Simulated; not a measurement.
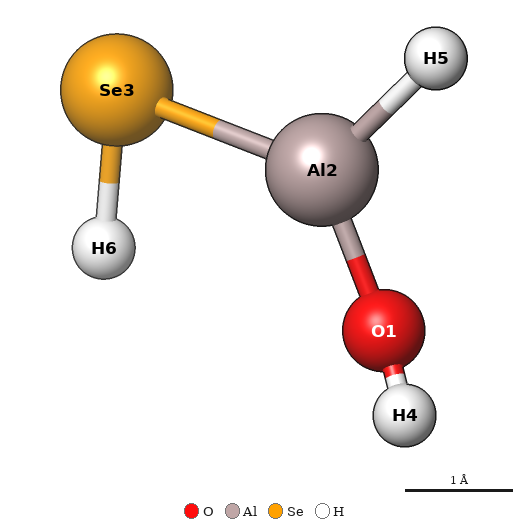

Simulated data, not a measurement (program: the program).

Orthographic view with a scale bar. Geometry: atoms displaced at random (about 0.07 Å) from a stationary point of GFN2-xTB.

Give an XYZ file in the frame of the picture: x to the right, y up, z towards the viewer, origin at the mean of the atomic positions.

```xyz
6
AlH3OSe
O    0.84  -1.05   0.27
Al   0.26   0.46   0.36
Se  -1.66   1.21  -0.88
H    1.03  -1.84   0.53
H    1.32   1.50   1.00
H   -1.79  -0.27  -1.28
```

Cost: the CCSD(T)/def2-TZVPP run behind this (6 atoms in its input) took 1.7 min of wall time on 4 threads (processor not recorded). The program was a development build.
